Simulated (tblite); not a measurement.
Frequency calculation of C6H18BNSi

C6H18BNSi, SMILES B[Si](C)(C)N(C)C(C)C, computed with GFN2-xTB harmonic vibrations, gas phase (tblite 0.8.0).

It belongs to a series of runs on one base structure; here: H on N replaced by iPr.

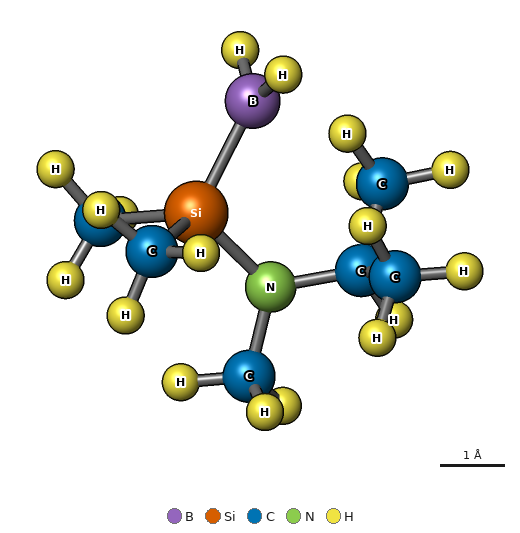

**Figure 1.** The structure as given in the input (ball-and-stick view, seen on its broad side). Bond lengths as drawn: B–H 1.17 to 1.18 Å, B–Si 1.96 Å, C–C 1.52 to 1.53 Å, C–H 1.09 to 1.10 Å, C–N 1.44 to 1.45 Å, C–Si 1.92 to 1.93 Å and N–Si 1.75 Å.

### The input
```
{"job": {"kind": "ir", "xc": "GFN2-xTB", "basis": "xTB"}, "charge": 0, "multiplicity": 1}
B     -1.081088     1.968891     0.082643
Si    -1.123949     0.012811    -0.089626
C     -1.776115    -0.918771     1.467729
C     -2.210292    -0.648888    -1.526498
N      0.505015    -0.515586    -0.466000
C      0.805372    -1.920486    -0.591595
C      1.647714     0.301823    -0.121960
C      1.472796     1.706441    -0.682907
C      1.914852     0.351371     1.387331
H     -1.447683     2.659315    -0.792642
H     -0.995148     2.486223     1.134427
H     -1.211780    -0.665331     2.361311
H     -1.709463    -1.995462     1.336656
H     -2.817536    -0.681248     1.664348
H     -3.207164    -0.222854    -1.468236
H     -1.800004    -0.384528    -2.496108
H     -2.323688    -1.728137    -1.500186
H      1.108357    -2.375860     0.359101
H      1.613522    -2.071799    -1.313774
H     -0.077829    -2.439015    -0.950572
H      2.527563    -0.145955    -0.608351
H      1.352547     1.671311    -1.762401
H      0.562325     2.159327    -0.258737
H      2.317388     2.342554    -0.426511
H      2.842615     0.878823     1.597447
H      1.096203     0.858148     1.890997
H      1.995576    -0.656694     1.786278
```

The first line tells a small driver script what to run in tblite; the rest is the geometry in Å.

Launch command:
```bash
OMP_NUM_THREADS=1 python <driver script> task.json out
```

### What the program printed
```
mode    cm-1     km/mol
  1      40.2      0.20
  2      87.4      0.07
  3      99.5      0.72
  4     109.5      0.31
  5     114.3      0.70
  6     154.6      0.13
  7     171.4      6.24
  8     176.1      9.03
  9     182.8      0.65
 10     202.7      8.29
 11     210.6     11.73
 12     219.5      9.27
 13     251.0      4.44
 14     298.6     13.18
 15     320.6      3.56
 16     376.4      4.89
 17     428.9     12.67
 18     522.6      0.75
 19     573.0      4.03
 20     587.3      1.86
 21     655.7      2.57
 22     662.3     15.67
 23     705.6     51.87
 24     722.8     33.97
 25     772.4      7.33
 26     800.2    117.41
 27     812.8    207.10
 28     828.3     60.48
 29     846.9     96.73
 30     897.8     13.16
 31     935.2      7.89
 32     953.6     24.00
 33     986.7     43.87
 34    1086.9      6.55
 35    1102.3      2.09
 36    1132.0     26.78
 37    1143.7     37.12
 38    1194.5     22.70
 39    1204.8     54.84
 40    1237.8     72.77
 41    1307.0     12.28
 42    1338.1     25.15
 43    1368.2      8.61
 44    1373.5      6.42
 45    1381.9     10.48
 46    1400.6      7.23
 47    1421.7      0.24
 48    1446.4      3.33
 49    1457.7      0.84
 50    1486.4      3.08
 51    1492.9      0.90
 52    1493.6      0.86
 53    1495.8      2.58
 54    1500.3      1.03
 55    1502.2      0.42
 56    1504.8      0.39
 57    1508.3      2.27
 58    2598.3    106.99
 59    2626.6    140.59
 60    2846.5    113.89
 61    2866.3    159.12
 62    2885.1     68.63
 63    2937.7     84.20
 64    3023.1      0.70
 65    3027.8     73.96
 66    3028.9     19.00
 67    3030.7     20.12
 68    3038.0      5.48
 69    3038.9     52.21
 70    3041.7     41.46
 71    3042.5     31.11
 72    3043.6     30.13
 73    3045.9     32.26
 74    3048.7     29.62
 75    3053.2     41.23
```

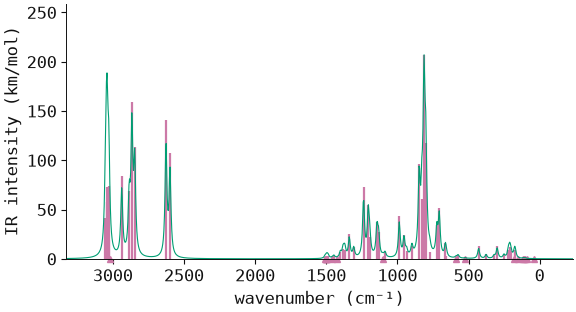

**Figure 2.** Harmonic infrared spectrum, unscaled: sticks (degenerate modes added up, dark ones marked on the axis) with a Lorentzian envelope of 16 cm⁻¹ full width, scaled to the tallest stick. 75 modes from 40 to 3053 cm⁻¹, none imaginary. The strongest line is at 813 cm⁻¹ (207 km/mol).

### Results in brief

```tsv
quantity	value
outcome	converged
total energy	−759.1565 eV
zero-point energy	145.1190 kcal/mol
hardware	1 CPU thread, shared host
wall time	2.7 s
peak memory	0.19 GiB
```

Hardware used: one thread of Arm Neoverse N1. The machine was shared with other jobs.
